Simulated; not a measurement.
Single-point calculation, with input and output: TiBr2

System: TiBr2 (C2/m, 3 atoms in the cell).
Method: DFT PBE+U, scalar-relativistic, plane waves, PAW, Ueff = 6 eV on Ti atom 1 d, spin-polarised.

The structure was built on a prototype by a generator; it need not be a known phase. It belongs to a series of runs on one base structure; here: natural orbitals of the symmetric run, filled by rank. Figures and captions count atoms from 1; the log counts them from 0 in places.

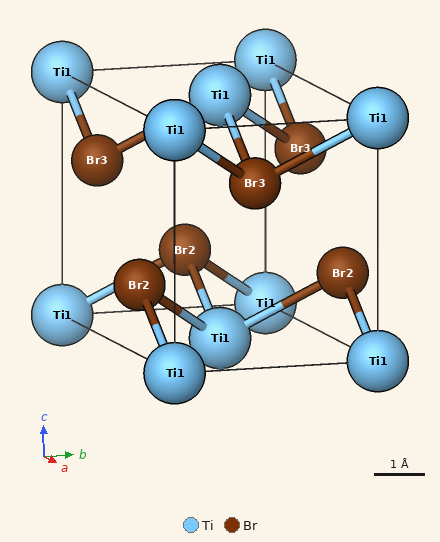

Figure 1. The input geometry (ball-and-stick view of the cell 2 times as large as that of the calculation, set on its symmetry axes, seen slightly off an axis; atoms are numbered from 1 in the order of the input).

The input
```yaml
crystal:
  lattice:
    - [3.55093556, -2.17679413, 0.0]
    - [3.55093556, 2.17679413, 0.0]
    - [-0.00349594, 0.0, 5.00756377]
  atoms:
    - { symbol: Ti, position: [0.0, 0.0, 0.0], spin: 2.0 }
    - { symbol: Br, position: [0.6879, 0.6879, 0.2889] }
    - { symbol: Br, position: [0.3121, 0.3121, 0.7111] }
basis:
  ecutwfc: 420
  ecutrho_ratio: 4
kpoints:
  mp_grid: { grid: [5, 5, 4] }
hamiltonian:
  xc: pbe
  hubbard:
    sites:
      - { site: 0, l: d, u_eff: 6.0, starting_ns: [{ spin: up, occupation_matrix: s0up }, { spin: down, occupation_matrix: s0down }] }
    occupation_matrices:
      s0up:
        matrix:
          - [0.0201, -0.00677, 0.0, 0.00667, 0.0]
          - [-0.00677, 0.50167, 0.0, -0.4749, 0.0]
          - [0.0, 0.0, 0.61555, 0.0, 0.45945]
          - [0.00667, -0.4749, 0.0, 0.48823, 0.0]
          - [0.0, 0.0, 0.45945, 0.0, 0.37445]
      s0down:
        matrix:
          - [0.02, 0.0, 0.0, 0.0, 0.0]
          - [0.0, 0.02, 0.0, 0.0, 0.0]
          - [0.0, 0.0, 0.02, 0.0, 0.0]
          - [0.0, 0.0, 0.0, 0.02, 0.0]
          - [0.0, 0.0, 0.0, 0.0, 0.02]
    ns_hold: { iters: 10 }
scf:
  occupations: { method: gaussian, width: 0.05 }
  lower_state_search: "off"
  max_iter: 150
output:
  forces: true
  stress: true
  eigenvalues: true
  populations: true
  hubbard: { sites: [{ site: 0, l: d }] }
  write_density: true
  write_potential: true
  elf: true
  volumetric_format: npy
magnetization:
  spin_polarized: true
```

Command:
```bash
dft run input.yaml --threads 2 --pin off --max-ram 3072MiB --backend cpu --events-out ev --progress --plain --runs-dir out
```

Log
```
Ti: projections on atomic orbitals take those of the free atom [Ne] 3s2 3p6 3d2 4s2, of charge +0.00 (hamiltonian.pseudopotentials.projection_atoms); the dataset's partial waves leave at most 4.1e-7 of an orbital's norm unspanned inside its sphere
Br: projections on atomic orbitals take those of the free atom [Ar 3d10] 4s2 4p5, of charge +0.00 (hamiltonian.pseudopotentials.projection_atoms); the dataset's partial waves leave at most 2.8e-6 of an orbital's norm unspanned inside its sphere
Engine: dft, aarch64-unknown-linux-gnu
Pseudopotentials: kind: paw
Pseudopotential: Ti, paw, valence charge 12, recommended cutoff 420 eV (normal), Ti.paw
Pseudopotential: Br, paw, valence charge 7, recommended cutoff 420 eV (normal), Br.paw
Functional definition: PBE
  parameter kappa = 0.804
  parameter beta = 0.06672455060314922
  exchange = pbe_x(kappa = kappa, mu = beta*pi^2/3)
  correlation = pbe_c(beta = beta)
Crystal: 3 atoms, lattice volume = 77.413 Å³
Basis set: ecut = 420 eV, 1493 PW (Γ), exchange–correlation on 60×60×72 points (8 copies of the dense FFT grid, shifted against one another)
Bands: 18, of which v1, the nominal top of the filled ones, is band 13 counted from 1 (12 counted from 0)
Symmetry: 4 space group operations
Space group: C2/m (ITA 12), of the structure as read, at distance tolerance 4.3e-5 Å
Magnetic group: BNS 12.58 (UNI 65), of the structure as read, at distance tolerance 4.3e-5 Å
k-points: 33 of 100
Non-local potential: Ti, projectors of the file, l = 0: 3, l = 1: 2, l = 2: 3, l = 3: 1
Non-local potential: Br, projectors of the file, l = 0: 2, l = 1: 2, l = 2: 2
PAW form: soft (Blöchl's): semilocal exchange-correlation on the pseudo side does not see the compensation charge
PAW one-centre angular grid: Ti, 590 points (default); XC on 64 Gauss nodes
PAW one-centre angular grid: Br, 110 points (default); XC on 64 Gauss nodes
Initial density: superposition of atomic densities (chi_scale 0.1, normalization cell, long waves kept (reshape's long-wave potential 0.01 eV rms))
Starting moments: Σ|m| = 2 μB on 1 of 3 sites
Initial wavefunctions: pseudopotential atomic-orbital guess
Functional: x = pbe(κ = 0.804, μ = 0.2195149727645171), c = pbe(β = 0.06672455060314922)
SCF iter   1: F=—  HF=-8067.618875 eV  |F-HF|=—  |Δ(HF+E_count)|=         —  Δρ=5.11e-2 (↑5.11e-2 ↓3.58e-2)  dr2=7.52e0  dr2_m=3.06e-1  M=2.000 μB ∫|m|=2.341 μB  β_m=1.00  ethr=3.10e-3  ⟨swp⟩=6.1  Hψ=5869  notcnv=0
preconditioner: auto → Resta (q_TF=auto, 2.275 Å⁻¹)  ε∞=6.0  [insulator: Δε(μ)=0.849 eV  Ē_g=8.031 eV  σ=0.050 eV  W_gap=1.00  n_scr=20 (ndim 8)  ℏωp=17.9 eV  f_vac=0.000  D(μ)=0.00/eV (n_scr^D=0)  ε∞_Penn≈6.0]
spin=Collinear: Resta preconditioning applied to the charge; magnetization (m = ρ↑ − ρ↓) channel mixes plain (no charge-response kernel on spin).
SCF iter   2: F=—  HF=-8066.714054 eV  |F-HF|=—  |Δ(HF+E_count)|=   9.05e-1  Δρ=2.28e-2 (↑2.28e-2 ↓1.77e-2)  dr2=1.46e0  dr2_m=3.38e-2  M=2.000 μB ∫|m|=2.167 μB  β_m=1.00  ethr=3.10e-3  ⟨swp⟩=3.0  Hψ=3184  notcnv=0  defer=33
SCF iter   3: F=—  HF=-8066.488668 eV  |F-HF|=—  |Δ(HF+E_count)|=   2.25e-1  Δρ=1.18e-2 (↑1.18e-2 ↓7.84e-3)  dr2=2.50e-1  dr2_m=8.04e-3  M=2.000 μB ∫|m|=2.106 μB  β_m=1.00  ethr=3.10e-3  ⟨swp⟩=3.3  Hψ=2474  notcnv=0  defer=34
SCF iter   4: F=—  HF=-8066.504453 eV  |F-HF|=—  |Δ(HF+E_count)|=   1.58e-2  Δρ=6.29e-3 (↑6.29e-3 ↓2.99e-3)  dr2=6.81e-2  dr2_m=2.85e-3  M=2.000 μB ∫|m|=2.084 μB  β_m=0.30  ethr=9.63e-4  ⟨swp⟩=4.0  Hψ=2792  notcnv=0  defer=41
SCF iter   5: F=—  HF=-8066.508911 eV  |F-HF|=—  |Δ(HF+E_count)|=   4.46e-3  Δρ=1.75e-3 (↑1.75e-3 ↓1.13e-3)  dr2=5.33e-3  dr2_m=3.31e-4  M=2.000 μB ∫|m|=2.090 μB  β_m=1.00  ethr=2.62e-4  ⟨swp⟩=3.8  Hψ=2569  notcnv=0  defer=44
SCF iter   6: F=—  HF=-8066.520812 eV  |F-HF|=—  |Δ(HF+E_count)|=   1.19e-2  Δρ=1.28e-3 (↑1.28e-3 ↓9.13e-4)  dr2=2.98e-3  dr2_m=4.33e-5  M=2.000 μB ∫|m|=2.094 μB  β_m=1.00  ethr=2.05e-5  ⟨swp⟩=2.7  Hψ=2464  notcnv=0  defer=45
SCF iter   7: F=—  HF=-8066.525120 eV  |F-HF|=—  |Δ(HF+E_count)|=   4.31e-3  Δρ=3.25e-4 (↑3.25e-4 ↓2.62e-4)  dr2=1.76e-4  dr2_m=2.08e-5  M=2.000 μB ∫|m|=2.092 μB  β_m=0.30  ethr=1.15e-5  ⟨swp⟩=2.0  Hψ=2359  notcnv=0  defer=44
SCF iter   8: F=—  HF=-8066.527429 eV  |F-HF|=—  |Δ(HF+E_count)|=   2.31e-3  Δρ=2.10e-4 (↑2.10e-4 ↓1.59e-4)  dr2=4.99e-5  dr2_m=1.16e-5  M=2.000 μB ∫|m|=2.091 μB  β_m=0.30  ethr=6.76e-7  ⟨swp⟩=2.5  Hψ=1921  notcnv=0  defer=44
SCF iter   9: F=—  HF=-8066.528564 eV  |F-HF|=—  |Δ(HF+E_count)|=   1.14e-3  Δρ=1.04e-4 (↑1.03e-4 ↓1.04e-4)  dr2=5.49e-6  dr2_m=5.37e-6  M=2.000 μB ∫|m|=2.091 μB  β_m=0.30  ethr=1.92e-7  ⟨swp⟩=2.2  Hψ=1972  notcnv=0  defer=44
Mixer restart at iter 9: flushing history
spin-set hold released at iteration 9 (site moments contracting): the magnetisation degrees of freedom join the quasi-Newton model from the next iteration; the mixer history was flushed
SCF iter  10: F=—  HF=-8066.529095 eV  |F-HF|=—  |Δ(HF+E_count)|=   5.31e-4  Δρ=8.37e-5 (↑7.60e-5 ↓8.37e-5)  dr2=3.55e-6  dr2_m=3.23e-6  M=2.000 μB ∫|m|=2.090 μB  β_m=0.65  ethr=2.11e-8  ⟨swp⟩=2.0  Hψ=1970  notcnv=0  defer=44
SCF iter  11: F=—  HF=-8066.529620 eV  |F-HF|=—  |Δ(HF+E_count)|=   5.25e-4  Δρ=1.95e-5 (↑1.95e-5 ↓1.37e-5)  dr2=3.41e-7  dr2_m=1.44e-7  M=2.000 μB ∫|m|=2.090 μB  β_m=0.65  ethr=1.37e-8  ⟨swp⟩=2.0  Hψ=2003  notcnv=0  defer=44
Mixer restart at iter 11: flushing history
SCF iter  12: F=—  HF=-8066.529746 eV  |F-HF|=—  |Δ(HF+E_count)|=         —  Δρ=1.89e-5 (↑1.89e-5 ↓1.41e-5)  dr2=3.26e-7  dr2_m=1.42e-7  M=2.000 μB ∫|m|=2.090 μB  β_m=0.65  ethr=1.31e-9  ⟨swp⟩=1.1  Hψ=1158  notcnv=0  defer=44
SCF iter  13: F=—  HF=-8066.585830 eV  |F-HF|=—  |Δ(HF+E_count)|=   5.61e-2  Δρ=6.65e-4 (↑6.65e-4 ↓4.07e-4)  dr2=1.88e-3  dr2_m=1.28e-5  M=2.000 μB ∫|m|=2.096 μB  β_m=0.25  ethr=1.26e-9  ⟨swp⟩=6.2  Hψ=4566  notcnv=0  defer=43
SCF iter  14: F=—  HF=-8066.591794 eV  |F-HF|=—  |Δ(HF+E_count)|=   5.96e-3  Δρ=4.23e-4 (↑4.23e-4 ↓2.93e-4)  dr2=9.21e-4  dr2_m=4.36e-6  M=2.000 μB ∫|m|=2.098 μB  β_m=0.62  ethr=1.26e-9  ⟨swp⟩=4.1  Hψ=3576  notcnv=0  defer=45
SCF iter  15: F=—  HF=-8066.596844 eV  |F-HF|=—  |Δ(HF+E_count)|=   5.05e-3  Δρ=1.29e-4 (↑1.29e-4 ↓1.03e-4)  dr2=5.88e-5  dr2_m=1.81e-6  M=2.000 μB ∫|m|=2.101 μB  β_m=0.83  ethr=1.26e-9  ⟨swp⟩=4.6  Hψ=3703  notcnv=0  defer=46
SCF iter  16: F=—  HF=-8066.597114 eV  |F-HF|=—  |Δ(HF+E_count)|=   2.70e-4  Δρ=4.03e-5 (↑4.03e-5 ↓2.68e-5)  dr2=2.50e-6  dr2_m=1.61e-7  M=2.000 μB ∫|m|=2.103 μB  β_m=0.92  ethr=1.26e-9  ⟨swp⟩=4.5  Hψ=3280  notcnv=0  defer=45
SCF iter  17: F=—  HF=-8066.597115 eV  |F-HF|=—  |Δ(HF+E_count)|=   1.36e-6  Δρ=1.14e-5 (↑1.14e-5 ↓5.32e-6)  dr2=1.36e-7  dr2_m=2.02e-8  M=2.000 μB ∫|m|=2.103 μB  β_m=0.96  ethr=1.26e-9  ⟨swp⟩=2.0  Hψ=2005  notcnv=0  defer=45
iter 18 did not close the SCF: its close was put off for a magnetic moment that had not settled (scf_convergence_deferred on its scf_iter line)
SCF iter  18: F=-8066.597115 eV  HF=-8066.597115 eV  |F-HF|=8.55e-8  |Δ(HF+E_count)|=   4.88e-7  Δρ=7.28e-6 (↑7.28e-6 ↓1.45e-6)  dr2=2.26e-8  dr2_m=9.66e-9  M=2.000 μB ∫|m|=2.103 μB  β_m=0.98  ethr=3.85e-10  ⟨swp⟩=13.8  Hψ=9531  notcnv=0
SCF iter  19: F=-8066.597116 eV  HF=-8066.597116 eV  |F-HF|=3.51e-8  |Δ(HF+E_count)|=   2.98e-7  Δρ=4.44e-6 (↑4.44e-6 ↓1.56e-6)  dr2=1.16e-8  dr2_m=3.29e-9  M=2.000 μB ∫|m|=2.103 μB  ethr=8.69e-11  ⟨swp⟩=6.9  Hψ=7452  notcnv=0
SCF 1 converged in 19 iterations: F = -8066.597116 eV  dr2 = 1.16e-8
  greatest PAW one-centre occupation: 0.999 electrons in one spin orbital (limit 2), on the Ti atom at site 0 (counted from 0), in its partial waves of l = 0
SCF converged after 19 iterations
Magnetization: 2.0000 μB (14.0000 up, 12.0000 down)
Absolute magnetization: 2.1002 μB (∫|ρ↑−ρ↓|, with the PAW one-centre terms)
Spin contamination: 0.0059 ħ² per cell (⟨S²⟩ above its minimum at these occupations)
Per-site moments (μB) at R_I (Å): [(1.6469776232286708, 1.0921689653266762), (-0.02014466664524404, 1.0921689653266762), (-0.020144666645243975, 1.0921689653266762)]
Free energy (F): -8066.597116 eV
Harris-Foulkes:  -8066.597116 eV  (|F-HF|=3.51e-8)
Internal energy: -8066.597116 eV  (E = F + TS)
E sigma→0 (E₀):  -8066.597116 eV
Fermi energy:    6.848570 eV
--- Per-component energies (eV) ---
  E_band       = -249.907688
  E_kinetic    = 538.507817
  E_local      = -1599.673145  (includes V_loc(G=0)·N_el)
  E_nonlocal   = 154.916857
  E_hartree    = 592.954413
  E_xc         = -625.808689
  E_vxc        = -328.045967  (∫ρ·V_xc dr)
  E_hubbard    = 1.274101  (on-site DFT+U / exact-exchange correction)
  E_vhub       = -4.780813  (the Hubbard potential's part of the band-sum identity)
  E_paw        = -5543.170746  (= ΣΔE_a)
  E_vpaw       = -196.741180  (= ΣTr[D̂ρ^β])
  E_aug_tail   = 0.000131  (compensation charges beyond the density's cutoff)
  E_ewald      = -1585.597855
  E_smearing   = -0.000000  (= −TS)
  E_closure    = 0.000000  (closes the sum)
  Σ components = -8066.597116   (vs F -8066.597116, Δ=0.00e0)
--- Specified on-site occupations, and those of the state reported ---
  electrons in the specified blocks: 2.1000 specified, 2.4430 found
  site 0 (l=d) ↑: largest change of an orbital's occupation 0.1049; electrons 2.0000 specified, 2.2175 found; spectral distance 0.1260
  site 0 (l=d) ↓: largest change of an orbital's occupation 0.0847; electrons 0.1000 specified, 0.2255 found; spectral distance 0.0972
--- Forces (eV/Å), atoms counted from 1 ---
  atom   1  Ti     0.00000000     0.00000000     0.00000000
  atom   2  Br    -0.84742969     0.00000000    -0.90378928
  atom   3  Br     0.84742969     0.00000000     0.90378928
  max |Σ_I F_I| component: 0.00e0 eV/Å
--- Stress (GPa, compression-positive) ---
        4.225661       0.000000      -3.066823
        0.000000       1.967359       0.000000
       -3.066707       0.000000       7.644903
  P = ⅓ Tr σ = 4.6126 GPa (46.126 kbar)
--- Band table (eV; the first three rows and the last of 66) ---
  k-point 0 ↑: bands = ["-51.3021", "-27.6929", "-27.5331", "-27.5083", "-9.2356", "-7.8744", "1.6957", "2.5160", "3.1123", "3.4307", "3.7245", "4.1035", "4.7267", "5.3154", "8.3817", "10.1008", "10.1095", "10.2645"]
  k-point 1 ↑: bands = ["-51.3020", "-27.6931", "-27.5331", "-27.5083", "-9.0866", "-8.0711", "2.0504", "2.6964", "3.2226", "3.3898", "3.6557", "3.9928", "4.4495", "4.4531", "9.1252", "9.9903", "10.3485", "10.3784"]
  k-point 2 ↑: bands = ["-51.3017", "-27.6934", "-27.5331", "-27.5083", "-8.8375", "-8.3678", "2.8263", "2.9833", "3.2229", "3.2995", "3.5113", "3.5712", "3.7893", "4.1489", "9.5037", "10.5010", "10.6216", "10.6420"]
  k-point 32 ↓: bands = ["-49.6854", "-26.2653", "-25.9067", "-25.7467", "-8.4728", "-8.2377", "1.6886", "1.9027", "2.4033", "2.9634", "4.5513", "4.6978", "10.9005", "11.1168", "11.2052", "11.6928", "12.0582", "12.2464"]
Occupation matrices written to [file]
--- Löwdin populations: 3 sites ---
  site symbol       q [e]    m [muB]
     0     Ti     10.9977     2.0297
     1     Br      7.4365    -0.0254
     2     Br      7.4365    -0.0254
  spilling = 0.004971 (of n_electrons = 26.000000)
--- Occupation matrices: 1 shell (run DFT+U table (all-electron-ortho-atomic); ε = 1.31e-2) ---
  Ti0 d_3D: site group C2h (2/m)
  Ti0 d_3D up     Tr n = 2.2175  λ = 0.023 0.080 0.125 0.994 0.995  [z2 1.00 Ag(1.00) | xy 0.63 Bg(1.00) | x2-y2 0.51 Ag(1.00) | 2× yz 0.31 Ag(0.50)]
  Ti0 d_3D dn     Tr n = 0.2255  λ = 0.012 0.020 0.022 0.067 0.105  [3× z2 0.33 Ag(0.67) | xy 0.52 Bg(1.00) | xz 0.61 Ag(1.00)]
  specified occupation → Ti0 d_3D up: matrix, ‖Δ‖_F = 0.1260, Tr Δ = -0.2175, displaced = 0.1087, d_λ = 0.1260; orbital distance = 0.0005
  specified occupation → Ti0 d_3D dn: matrix, ‖Δ‖_F = 0.0972, Tr Δ = -0.1255, displaced = 0.0711, d_λ = 0.0972; orbital distance = 0.0000
  Tr n, λ and their labels are of the run-group-symmetrised matrices; stabiliser: 4 of 8 elements of G0×{1,Θ} (closed), max defect 6.3e-16 at τ = 2.8e-3
```

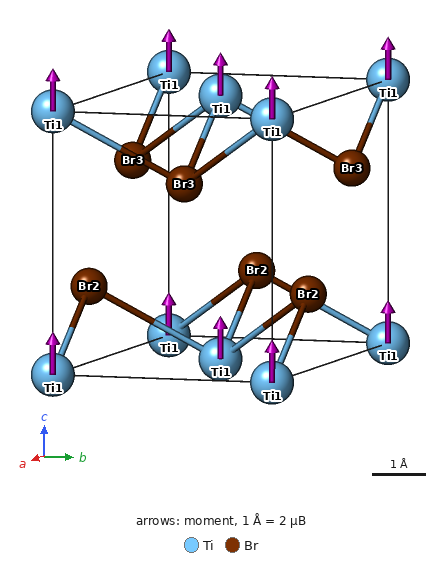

Figure 2. Magnetic moments of the sites as pink arrows (ball-and-stick view of the cell 2 times as large as that of the calculation, set on its symmetry axes, seen slightly off an axis; atoms are numbered from 1 in the order of the input); small moments hardly show. The run is collinear, so the axis drawn is arbitrary. Site moments: Ti1 (1.65 μB). They are counted near the atoms and needn't add up to the moment of the cell.

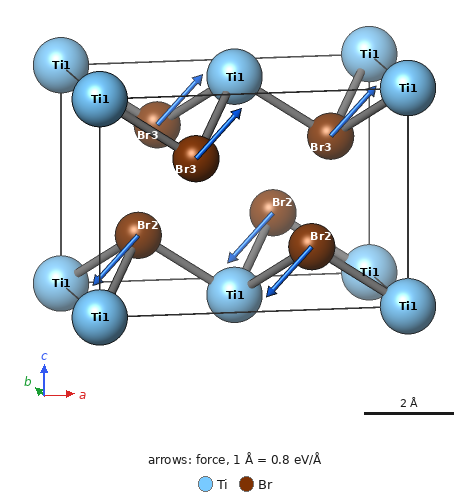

Figure 3. Forces on the atoms as blue arrows (ball-and-stick view of the cell 2 times as large as that of the calculation, set on its symmetry axes, seen slightly off an axis; atoms are numbered from 1 in the order of the input). The largest act on Br2, Br3 (1.24 eV/Å). The geometry is not a stationary point of this energy.

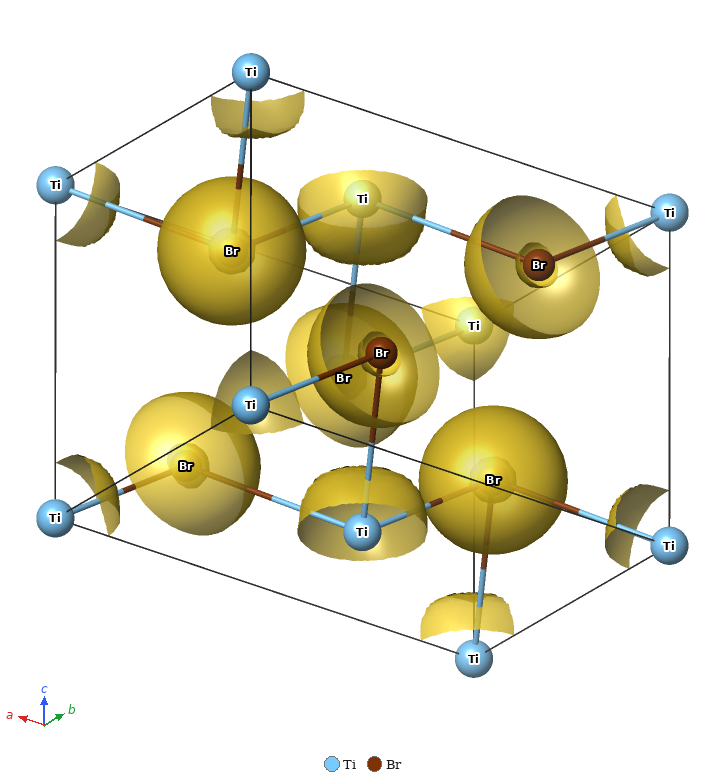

Figure 4. Isosurface of the valence charge density (pseudo) at 0.6 e/Å³ (yellow), seen at an oblique angle. Sticks mark near contacts. The outline is the cell set on symmetry axes. At this value the density breaks into separate islands; it holds about 65 % of the electrons treated as valence (semicore included). It is pinched off along the Ti–Br (2.65 Å) and Ti–Br (2.93 Å) contacts. On the grid the lowest density along these lines, outside the cores, is 0.26 e/Å³ (Ti–Br, 2.65 Å) and 0.14 e/Å³ (Ti–Br, 2.93 Å). In a PAW calculation such maps are meaningful between the atoms, not at the nuclei.

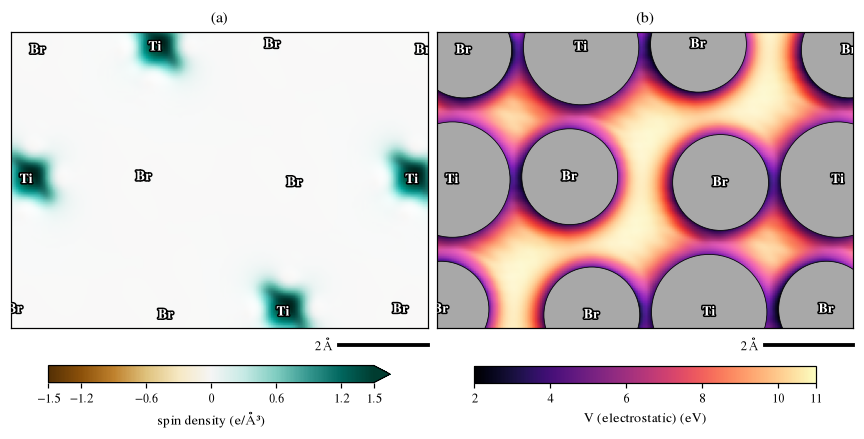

Figure 5. (a) spin density; (b) electrostatic potential (local pseudopotential plus Hartree) felt by an electron on the (111) plane of the conventional cell. Grey discs, where drawn, cover atomic cores. The section cuts through Ti and Br sites. The cell of the calculation (3 atoms) carries 2.0 μB net. Outside the cores the potential energy rises away from the atoms and is highest about 1.9 Å from the nearest atoms; outside the discs it spans about 8 eV, and its zero is arbitrary.

Results in brief

| quantity | value |
| --- | --- |
| outcome | converged |
| space group (tolerance 0.01 Å) | C2/m (12) |
| electrons treated | 26 |
| free energy | −8066.5971 eV |
| Fermi energy | 6.849 eV |
| gap on the k-point mesh | 3.07 eV |
| net moment of the cell | 2.00 μB |
| integrated absolute moment | 2.10 μB |
| pressure | 4.61 GPa |
| largest force (length of the vector) | 1.239 eV/Å |
| hardware | 2 threads of Arm Neoverse N1, 16 GiB of memory available, shared host |
| wall time | 14 s (CPU time 27 s) |
| peak memory | 0.43 GiB |
